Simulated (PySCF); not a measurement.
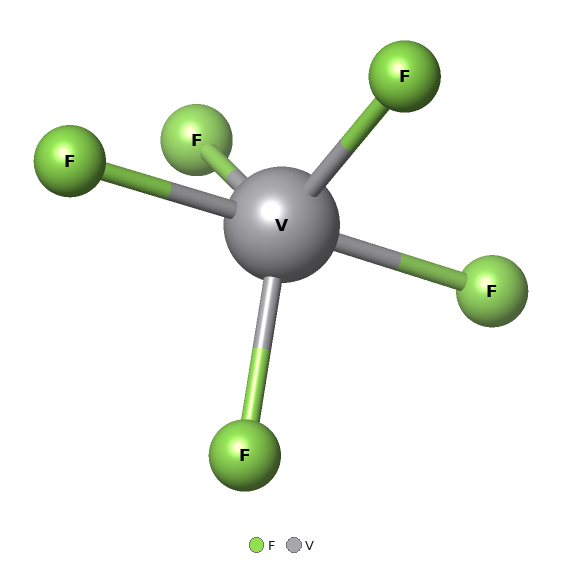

Charge 0, singlet. The computed structure is the end point of a PBE0-D3(BJ)/def2-SVP optimisation. No frequency run is at hand to confirm it as a minimum. Level of theory: B97-2/pcSseg-2, gas phase (PySCF 2.14.0).

Computed properties:

The species is VF5 (`[F][V]([F])([F])([F])[F]`).
- dipole moment: 0.03 D
- HOMO energy (Kohn–Sham orbital): −11.97 eV
- LUMO energy (Kohn–Sham orbital): −5.71 eV
- HOMO–LUMO gap: 6.26 eV

The B97-2/pcSseg-2 NMR shielding run behind this (6 atoms in its input) took 43 s on one thread of Arm Neoverse N1, with a peak memory of 0.97 GiB. The host was shared with other jobs.
